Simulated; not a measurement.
Run report: C, molecular dynamics (part 1 of 2)

System: C (slab, 18 atoms in the cell).
Method: DFT PBEsol, scalar-relativistic, plane waves, PAW, PAW set soft_1, no spin polarisation.

It belongs to a series of runs on one base structure; here: dynamics from the start. Figures and captions count atoms from 1; the log counts them from 0 in places.

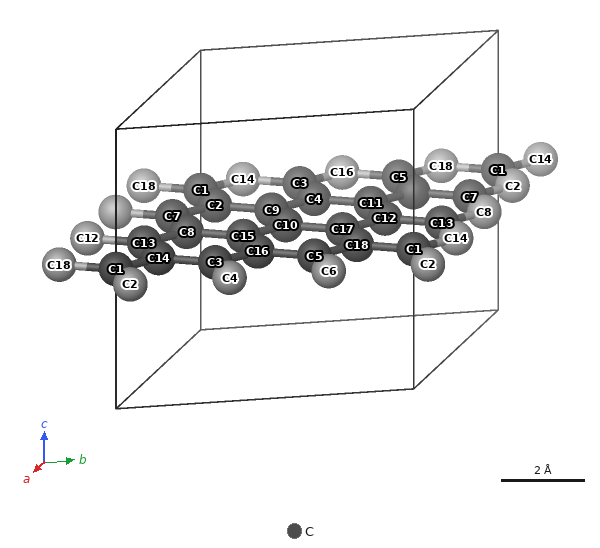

The structure as given in the input (ball-and-stick view of the cell of the calculation, with the vacuum cut short, seen slightly off an axis; neighbours outside the cell are drawn fainter; atoms are numbered from 1 in the order of the input). An atom can appear more than once, as a periodic image. Near neighbours in the periodic cell (some may lie outside the picture): C has 3 C at 1.42 Å.

**The input**
```yaml
crystal:
  lattice:
    - [7.398, 0.0, 0.0]
    - [-3.699, 6.406856, 0.0]
    - [0.0, 0.0, 12.0]
  atoms:
    - { symbol: C, position: [0.0, 0.0, 0.08333333] }
    - { symbol: C, position: [0.22222222, 0.11111111, 0.08333333] }
    - { symbol: C, position: [0.0, 0.33333333, 0.08333333] }
    - { symbol: C, position: [0.22222222, 0.44444444, 0.08333333] }
    - { symbol: C, position: [0.0, 0.66666666, 0.08333333] }
    - { symbol: C, position: [0.22222222, 0.77777777, 0.08333333] }
    - { symbol: C, position: [0.33333333, 0.0, 0.08333333] }
    - { symbol: C, position: [0.55555556, 0.11111111, 0.08333333] }
    - { symbol: C, position: [0.33333333, 0.33333333, 0.08333333] }
    - { symbol: C, position: [0.55555556, 0.44444444, 0.08333333] }
    - { symbol: C, position: [0.33333333, 0.66666666, 0.08333333] }
    - { symbol: C, position: [0.55555555, 0.77777777, 0.08333333] }
    - { symbol: C, position: [0.66666667, 0.0, 0.08333333] }
    - { symbol: C, position: [0.88888889, 0.11111111, 0.08333333] }
    - { symbol: C, position: [0.66666667, 0.33333333, 0.08333333] }
    - { symbol: C, position: [0.88888889, 0.44444444, 0.08333333] }
    - { symbol: C, position: [0.66666667, 0.66666666, 0.08333333] }
    - { symbol: C, position: [0.88888889, 0.77777777, 0.08333333] }
basis:
  ecutwfc: 420.0
kpoints:
  mp_grid: { grid: [2, 2, 1] }
hamiltonian:
  xc: pbesol
  pseudopotentials: { kind: paw, paw: { folder: soft_1 } }
scf:
  occupations: { method: fermi_dirac, width: 0.02 }
  lower_state_search: "off"
md:
  timestep: 1
  n_steps: 190
  ensemble: nve
  temperature: 600.0
  initial_velocities: maxwell_boltzmann
  seed: 719441
```

Run on 1 thread of Intel Xeon @ 2.90GHz (Ice Lake), 32 GiB of memory available, shared host.

Launch command:
```bash
dft run input.yaml --threads 1 --pin off --max-ram 3072MiB --backend cpu --events-out ev --progress --plain --runs-dir out
```

**What the program printed**
```
Warning: md: disabling space-group detection — thermal motion breaks the input geometry's symmetry, so no spatial operation reduces the k-mesh or symmetrises the density; time reversal is kept, so that k and −k are solved as one point where they differ and the mesh holds both, and exact exchange and, on two spinor components, a DFT+U term hold to it where the run has them: on two components no moment then forms, and a state that bears one, which a typed moment (crystal.atoms[].spin; refused beside efield: under a hybrid functional) reaches, can lie lower, under hf by electronvolts; crystal.symmetry.detect: false (a key that needs symmetry detection or time reversal refuses this as the deck is read) with time_reversal: false beside it drops time reversal too
Warning: [file] the record states the generating functional pbe (its physics header spells it `PBE`), which answers neither for hamiltonian.xc's functional nor for the pbesol family's — results may be inconsistent (PPs are generated against a specific XC)
Engine: dft, x86_64-unknown-linux-gnu
Pseudopotentials: kind: paw
Pseudopotential: C, paw, valence charge 4, recommended cutoff 420 eV (normal), [file]
Functional definition: PBEsol
  exchange = pbesol_x
  correlation = pbesol_c
Crystal: 18 atoms, lattice volume = 568.775 Å³
Basis set: ecut = 420 eV, 11177 PW (Γ), exchange–correlation on 100×100×162 points (8 copies of the dense FFT grid, shifted against one another)
Bands: 54, of which v1, the nominal top of the filled ones, is band 36 counted from 1 (35 counted from 0)
Symmetry: 1 space group operations
k-points: 4
Non-local potential: C, projectors of the file, l = 0: 2, l = 1: 2, l = 2: 1
PAW form: soft (Blöchl's): semilocal exchange-correlation on the pseudo side does not see the compensation charge
PAW frozen core: C, regenerated for the run's functional, and the local potential with it (the file was generated under x = pbe(κ = 0.804, μ = 0.2195149727645171), c = pbe(β = 0.06672455060314922))
PAW one-centre angular grid: C, 110 points (default); XC on 64 Gauss nodes
Initial density: superposition of atomic densities (neutral atoms: chi_scale 0, normalization atom)
Initial wavefunctions: pseudopotential atomic-orbital guess
Functional: x = pbesol(κ = 0.804, μ = 0.12345679012345678), c = pbesol(β = 0.046)
SCF iter   1: F=—  HF=-4450.069119 eV  |F-HF|=—  |Δ(HF+E_count)|=         —  Δρ=6.69e-2  dr2=2.29e1  ethr=3.10e-3  ⟨swp⟩=17.2  Hψ=1779  notcnv=0  defer=10
preconditioner: auto → LDOS  [metal: Δε(μ)=0.000 eV  Ē_g=16.006 eV  σ=0.020 eV  W_gap=0.00  n_scr=66 (ndim 8)  ℏωp=13.2 eV  f_vac=0.644  D(μ)=25.00/eV (n_scr^D=232)  β→1.0]
SCF iter   2: F=—  HF=-4439.734235 eV  |F-HF|=—  |Δ(HF+E_count)|=    1.03e1  Δρ=1.86e-2  dr2=1.14e0  ethr=3.10e-3  ⟨swp⟩=3.2  Hψ=510  notcnv=0  defer=48
SCF iter   3: F=—  HF=-4439.942109 eV  |F-HF|=—  |Δ(HF+E_count)|=   2.08e-1  Δρ=4.83e-3  dr2=2.71e-1  ethr=1.58e-3  ⟨swp⟩=2.0  Hψ=274  notcnv=0  defer=48
SCF iter   4: F=—  HF=-4439.905749 eV  |F-HF|=—  |Δ(HF+E_count)|=   3.64e-2  Δρ=2.64e-3  dr2=5.41e-2  ethr=3.76e-4  ⟨swp⟩=2.8  Hψ=245  notcnv=0  defer=48
SCF iter   5: F=—  HF=-4439.905241 eV  |F-HF|=—  |Δ(HF+E_count)|=   5.09e-4  Δρ=5.46e-4  dr2=2.50e-3  ethr=7.51e-5  ⟨swp⟩=3.2  Hψ=319  notcnv=0  defer=48
SCF iter   6: F=—  HF=-4439.905418 eV  |F-HF|=—  |Δ(HF+E_count)|=   1.77e-4  Δρ=1.15e-4  dr2=1.10e-4  ethr=3.47e-6  ⟨swp⟩=2.8  Hψ=258  notcnv=0  defer=48
SCF iter   7: F=—  HF=-4439.905411 eV  |F-HF|=—  |Δ(HF+E_count)|=   6.50e-6  Δρ=7.52e-5  dr2=4.87e-5  ethr=1.53e-7  ⟨swp⟩=2.8  Hψ=296  notcnv=0  defer=48
SCF iter   8: F=—  HF=-4439.905434 eV  |F-HF|=—  |Δ(HF+E_count)|=   2.31e-5  Δρ=3.47e-5  dr2=1.39e-5  ethr=6.77e-8  ⟨swp⟩=3.0  Hψ=355  notcnv=0  defer=48
SCF iter   9: F=—  HF=-4439.905481 eV  |F-HF|=—  |Δ(HF+E_count)|=   4.69e-5  Δρ=1.97e-5  dr2=4.26e-6  ethr=1.92e-8  ⟨swp⟩=3.0  Hψ=355  notcnv=0  defer=48
SCF iter  10: F=—  HF=-4439.905481 eV  |F-HF|=—  |Δ(HF+E_count)|=   1.07e-7  Δρ=1.46e-5  dr2=2.52e-6  ethr=5.91e-9  ⟨swp⟩=2.0  Hψ=301  notcnv=0  defer=48
SCF iter  11: F=—  HF=-4439.905482 eV  |F-HF|=—  |Δ(HF+E_count)|=   1.46e-7  Δρ=1.12e-5  dr2=1.41e-6  ethr=3.50e-9  ⟨swp⟩=1.0  Hψ=168  notcnv=0  defer=48
SCF iter  12: F=—  HF=-4439.905482 eV  |F-HF|=—  |Δ(HF+E_count)|=   2.33e-7  Δρ=6.67e-6  dr2=4.38e-7  ethr=1.95e-9  ⟨swp⟩=1.0  Hψ=168  notcnv=0  defer=48
SCF iter  13: F=—  HF=-4439.905482 eV  |F-HF|=—  |Δ(HF+E_count)|=   4.87e-7  Δρ=4.88e-6  dr2=1.32e-7  ethr=6.09e-10  ⟨swp⟩=2.0  Hψ=245  notcnv=0  defer=48
SCF iter  14: F=-4439.905482 eV  HF=-4439.905482 eV  |F-HF|=9.14e-8  |Δ(HF+E_count)|=   3.80e-8  Δρ=1.32e-6  dr2=8.37e-9  ethr=2.50e-11  ⟨swp⟩=4.0  Hψ=771  notcnv=0
SCF 1 converged in 14 iterations: F = -4439.905482 eV  dr2 = 8.37e-9
  greatest PAW one-centre occupation: 0.671 electrons in one spin orbital (limit 2), on the C atom at site 1 (counted from 0), in its partial waves of l = 0
md step     0: t =     0.00 fs  T =   600.0 K  F+E_penalty+E_count = -4439.90548240 eV  E_kin = 1.318452 eV  conserved = -4438.58703041 eV  (14 SCF iters)
Initial density: handed on by an earlier stage of this run
Initial wavefunctions: those handed on with the density
iter 1 solved again at ethr=5.46e-5 eV; its pass at ethr=3.10e-3 eV (dr2=3.93e-2 eV) is discarded
SCF iter   1: F=—  HF=-4439.882742 eV  |F-HF|=—  |Δ(HF+E_count)|=         —  Δρ=2.81e-3  dr2=3.94e-2  ethr=5.46e-5  ⟨swp⟩=5.2  Hψ=1053  notcnv=0
preconditioner: auto → LDOS  [insulator: Δε(μ)=0.062 eV  Ē_g=14.137 eV  σ=0.020 eV  W_gap=0.65  n_scr=66 (ndim 8)  ℏωp=13.2 eV  f_vac=0.681  D(μ)=8.65/eV (n_scr^D=36)  ε∞_Penn≈1.9  β→1.0]
SCF iter   2: F=—  HF=-4439.871728 eV  |F-HF|=—  |Δ(HF+E_count)|=   1.10e-2  Δρ=1.30e-3  dr2=9.72e-3  ethr=5.46e-5  ⟨swp⟩=4.5  Hψ=509  notcnv=0
SCF iter   3: F=—  HF=-4439.869449 eV  |F-HF|=—  |Δ(HF+E_count)|=   2.28e-3  Δρ=2.78e-4  dr2=4.81e-4  ethr=1.35e-5  ⟨swp⟩=4.0  Hψ=459  notcnv=0  defer=7
SCF iter   4: F=—  HF=-4439.869511 eV  |F-HF|=—  |Δ(HF+E_count)|=   6.22e-5  Δρ=1.66e-4  dr2=1.94e-4  ethr=6.68e-7  ⟨swp⟩=2.2  Hψ=383  notcnv=0  defer=7
SCF iter   5: F=—  HF=-4439.869508 eV  |F-HF|=—  |Δ(HF+E_count)|=   3.65e-6  Δρ=8.99e-5  dr2=6.16e-5  ethr=2.69e-7  ⟨swp⟩=3.0  Hψ=369  notcnv=0  defer=7
SCF iter   6: F=—  HF=-4439.869505 eV  |F-HF|=—  |Δ(HF+E_count)|=   2.55e-6  Δρ=3.21e-5  dr2=1.03e-5  ethr=8.56e-8  ⟨swp⟩=2.8  Hψ=390  notcnv=0  defer=7
SCF iter   7: F=—  HF=-4439.869538 eV  |F-HF|=—  |Δ(HF+E_count)|=   3.35e-5  Δρ=1.44e-5  dr2=2.33e-6  ethr=1.44e-8  ⟨swp⟩=3.0  Hψ=402  notcnv=0  defer=7
SCF iter   8: F=—  HF=-4439.869539 eV  |F-HF|=—  |Δ(HF+E_count)|=   8.39e-7  Δρ=8.69e-6  dr2=8.86e-7  ethr=3.23e-9  ⟨swp⟩=3.0  Hψ=313  notcnv=0  defer=7
SCF iter   9: F=—  HF=-4439.869540 eV  |F-HF|=—  |Δ(HF+E_count)|=   3.07e-7  Δρ=5.34e-6  dr2=2.78e-7  ethr=1.23e-9  ⟨swp⟩=2.8  Hψ=348  notcnv=0  defer=7
SCF iter  10: F=—  HF=-4439.869540 eV  |F-HF|=—  |Δ(HF+E_count)|=   1.92e-7  Δρ=2.63e-6  dr2=6.03e-8  ethr=3.86e-10  ⟨swp⟩=2.2  Hψ=356  notcnv=0  defer=7
SCF iter  11: F=-4439.869540 eV  HF=-4439.869540 eV  |F-HF|=4.54e-8  |Δ(HF+E_count)|=   1.30e-7  Δρ=1.16e-6  dr2=1.06e-8  ethr=2.50e-11  ⟨swp⟩=5.0  Hψ=723  notcnv=0
SCF 2 converged in 11 iterations: F = -4439.869540 eV  dr2 = 1.06e-8
  greatest PAW one-centre occupation: 0.674 electrons in one spin orbital (limit 2), on the C atom at site 12 (counted from 0), in its partial waves of l = 0
md step     1: t =     1.00 fs  T =   582.5 K  F+E_penalty+E_count = -4439.86953997 eV  E_kin = 1.279970 eV  conserved = -4438.58957021 eV  (24 SCF iters)
[... from here on the SCF iterations and repeated set-up lines of each step are left out, up to the last step ...]
md step     2: t =     2.00 fs  T =   528.1 K  F+E_penalty+E_count = -4439.74921925 eV  E_kin = 1.160485 eV  conserved = -4438.58873447 eV  (9 SCF iters)
md step     3: t =     3.00 fs  T =   442.2 K  F+E_penalty+E_count = -4439.55784439 eV  E_kin = 0.971801 eV  conserved = -4438.58604352 eV  (8 SCF iters)
md step     4: t =     4.00 fs  T =   343.5 K  F+E_penalty+E_count = -4439.33759154 eV  E_kin = 0.754722 eV  conserved = -4438.58286946 eV  (8 SCF iters)
md step     5: t =     5.00 fs  T =   253.9 K  F+E_penalty+E_count = -4439.13815962 eV  E_kin = 0.557948 eV  conserved = -4438.58021166 eV  (5 SCF iters)
md step     6: t =     6.00 fs  T =   192.2 K  F+E_penalty+E_count = -4439.00124405 eV  E_kin = 0.422419 eV  conserved = -4438.57882523 eV  (4 SCF iters)
md step     7: t =     7.00 fs  T =   168.2 K  F+E_penalty+E_count = -4438.94872562 eV  E_kin = 0.369708 eV  conserved = -4438.57901803 eV  (4 SCF iters)
md step     8: t =     8.00 fs  T =   180.7 K  F+E_penalty+E_count = -4438.97775375 eV  E_kin = 0.397169 eV  conserved = -4438.58058474 eV  (4 SCF iters)
md step     9: t =     9.00 fs  T =   218.8 K  F+E_penalty+E_count = -4439.06379215 eV  E_kin = 0.480852 eV  conserved = -4438.58294027 eV  (4 SCF iters)
md step    10: t =    10.00 fs  T =   265.9 K  F+E_penalty+E_count = -4439.16969376 eV  E_kin = 0.584334 eV  conserved = -4438.58535993 eV  (8 SCF iters)
md step    11: t =    11.00 fs  T =   304.9 K  F+E_penalty+E_count = -4439.25717555 eV  E_kin = 0.669991 eV  conserved = -4438.58718441 eV  (4 SCF iters)
md step    12: t =    12.00 fs  T =   322.9 K  F+E_penalty+E_count = -4439.29745272 eV  E_kin = 0.709603 eV  conserved = -4438.58784965 eV  (5 SCF iters)
md step    13: t =    13.00 fs  T =   315.9 K  F+E_penalty+E_count = -4439.28052905 eV  E_kin = 0.694129 eV  conserved = -4438.58639983 eV  (9 SCF iters)
md step    14: t =    14.00 fs  T =   292.6 K  F+E_penalty+E_count = -4439.22614127 eV  E_kin = 0.642983 eV  conserved = -4438.58315784 eV  (23 SCF iters)
md step    15: t =    15.00 fs  T =   264.7 K  F+E_penalty+E_count = -4439.16606251 eV  E_kin = 0.581570 eV  conserved = -4438.58449250 eV  (26 SCF iters)
md step    16: t =    16.00 fs  T =   235.8 K  F+E_penalty+E_count = -4439.10195683 eV  E_kin = 0.518209 eV  conserved = -4438.58374815 eV  (13 SCF iters)
md step    17: t =    17.00 fs  T =   211.0 K  F+E_penalty+E_count = -4439.04617457 eV  E_kin = 0.463628 eV  conserved = -4438.58254610 eV  (9 SCF iters)
md step    18: t =    18.00 fs  T =   198.9 K  F+E_penalty+E_count = -4439.01883833 eV  E_kin = 0.437109 eV  conserved = -4438.58172905 eV  (6 SCF iters)
md step    19: t =    19.00 fs  T =   205.5 K  F+E_penalty+E_count = -4439.03331126 eV  E_kin = 0.451562 eV  conserved = -4438.58174961 eV  (6 SCF iters)
md step    20: t =    20.00 fs  T =   230.5 K  F+E_penalty+E_count = -4439.08923379 eV  E_kin = 0.506484 eV  conserved = -4438.58274970 eV  (7 SCF iters)
md step    21: t =    21.00 fs  T =   267.0 K  F+E_penalty+E_count = -4439.17100121 eV  E_kin = 0.586654 eV  conserved = -4438.58434709 eV  (5 SCF iters)
md step    22: t =    22.00 fs  T =   303.9 K  F+E_penalty+E_count = -4439.25367529 eV  E_kin = 0.667791 eV  conserved = -4438.58588469 eV  (4 SCF iters)
md step    23: t =    23.00 fs  T =   330.5 K  F+E_penalty+E_count = -4439.31303750 eV  E_kin = 0.726241 eV  conserved = -4438.58679653 eV  (4 SCF iters)
md step    24: t =    24.00 fs  T =   340.3 K  F+E_penalty+E_count = -4439.33448675 eV  E_kin = 0.747675 eV  conserved = -4438.58681128 eV  (4 SCF iters)
md step    25: t =    25.00 fs  T =   333.0 K  F+E_penalty+E_count = -4439.31755808 eV  E_kin = 0.731651 eV  conserved = -4438.58590695 eV  (4 SCF iters)
md step    26: t =    26.00 fs  T =   316.0 K  F+E_penalty+E_count = -4439.27736905 eV  E_kin = 0.694314 eV  conserved = -4438.58305518 eV  (14 SCF iters)
md step    27: t =    27.00 fs  T =   307.5 K  F+E_penalty+E_count = -4439.25524590 eV  E_kin = 0.675660 eV  conserved = -4438.57958548 eV  (19 SCF iters)
md step    28: t =    28.00 fs  T =   318.8 K  F+E_penalty+E_count = -4439.28351352 eV  E_kin = 0.700607 eV  conserved = -4438.58290657 eV  (20 SCF iters)
md step    29: t =    29.00 fs  T =   343.7 K  F+E_penalty+E_count = -4439.33889336 eV  E_kin = 0.755260 eV  conserved = -4438.58363375 eV  (8 SCF iters)
md step    30: t =    30.00 fs  T =   374.4 K  F+E_penalty+E_count = -4439.40708080 eV  E_kin = 0.822708 eV  conserved = -4438.58437243 eV  (9 SCF iters)
md step    31: t =    31.00 fs  T =   405.4 K  F+E_penalty+E_count = -4439.47614704 eV  E_kin = 0.890859 eV  conserved = -4438.58528763 eV  (5 SCF iters)
md step    32: t =    32.00 fs  T =   430.3 K  F+E_penalty+E_count = -4439.53167572 eV  E_kin = 0.945527 eV  conserved = -4438.58614849 eV  (5 SCF iters)
md step    33: t =    33.00 fs  T =   443.0 K  F+E_penalty+E_count = -4439.56010668 eV  E_kin = 0.973391 eV  conserved = -4438.58671598 eV  (5 SCF iters)
md step    34: t =    34.00 fs  T =   439.4 K  F+E_penalty+E_count = -4439.55239260 eV  E_kin = 0.965546 eV  conserved = -4438.58684671 eV  (4 SCF iters)
md step    35: t =    35.00 fs  T =   418.5 K  F+E_penalty+E_count = -4439.50624001 eV  E_kin = 0.919722 eV  conserved = -4438.58651843 eV  (4 SCF iters)
md step    36: t =    36.00 fs  T =   382.6 K  F+E_penalty+E_count = -4439.42648792 eV  E_kin = 0.840675 eV  conserved = -4438.58581294 eV  (4 SCF iters)
md step    37: t =    37.00 fs  T =   336.3 K  F+E_penalty+E_count = -4439.32389349 eV  E_kin = 0.739014 eV  conserved = -4438.58487984 eV  (4 SCF iters)
md step    38: t =    38.00 fs  T =   286.3 K  F+E_penalty+E_count = -4439.21289644 eV  E_kin = 0.629013 eV  conserved = -4438.58388387 eV  (4 SCF iters)
md step    39: t =    39.00 fs  T =   239.4 K  F+E_penalty+E_count = -4439.10905994 eV  E_kin = 0.526083 eV  conserved = -4438.58297694 eV  (3 SCF iters)
md step    40: t =    40.00 fs  T =   202.4 K  F+E_penalty+E_count = -4439.02685276 eV  E_kin = 0.444836 eV  conserved = -4438.58201683 eV  (7 SCF iters)
md step    41: t =    41.00 fs  T =   183.6 K  F+E_penalty+E_count = -4438.98290441 eV  E_kin = 0.403458 eV  conserved = -4438.57944602 eV  (18 SCF iters)
md step    42: t =    42.00 fs  T =   189.2 K  F+E_penalty+E_count = -4438.99723627 eV  E_kin = 0.415655 eV  conserved = -4438.58158175 eV  (20 SCF iters)
md step    43: t =    43.00 fs  T =   210.5 K  F+E_penalty+E_count = -4439.04703433 eV  E_kin = 0.462659 eV  conserved = -4438.58437548 eV  (19 SCF iters)
md step    44: t =    44.00 fs  T =   232.3 K  F+E_penalty+E_count = -4439.09578427 eV  E_kin = 0.510381 eV  conserved = -4438.58540292 eV  (8 SCF iters)
md step    45: t =    45.00 fs  T =   246.2 K  F+E_penalty+E_count = -4439.12672993 eV  E_kin = 0.541047 eV  conserved = -4438.58568290 eV  (7 SCF iters)
md step    46: t =    46.00 fs  T =   250.5 K  F+E_penalty+E_count = -4439.13574031 eV  E_kin = 0.550413 eV  conserved = -4438.58532739 eV  (5 SCF iters)
md step    47: t =    47.00 fs  T =   247.6 K  F+E_penalty+E_count = -4439.12866802 eV  E_kin = 0.544118 eV  conserved = -4438.58455002 eV  (5 SCF iters)
md step    48: t =    48.00 fs  T =   243.2 K  F+E_penalty+E_count = -4439.11800598 eV  E_kin = 0.534473 eV  conserved = -4438.58353300 eV  (5 SCF iters)
md step    49: t =    49.00 fs  T =   244.5 K  F+E_penalty+E_count = -4439.11951273 eV  E_kin = 0.537203 eV  conserved = -4438.58230974 eV  (10 SCF iters)
md step    50: t =    50.00 fs  T =   257.3 K  F+E_penalty+E_count = -4439.14776071 eV  E_kin = 0.565443 eV  conserved = -4438.58231794 eV  (13 SCF iters)
md step    51: t =    51.00 fs  T =   280.9 K  F+E_penalty+E_count = -4439.20136962 eV  E_kin = 0.617309 eV  conserved = -4438.58406095 eV  (8 SCF iters)
md step    52: t =    52.00 fs  T =   307.1 K  F+E_penalty+E_count = -4439.26007299 eV  E_kin = 0.674807 eV  conserved = -4438.58526622 eV  (6 SCF iters)
md step    53: t =    53.00 fs  T =   328.0 K  F+E_penalty+E_count = -4439.30621291 eV  E_kin = 0.720740 eV  conserved = -4438.58547308 eV  (5 SCF iters)
```
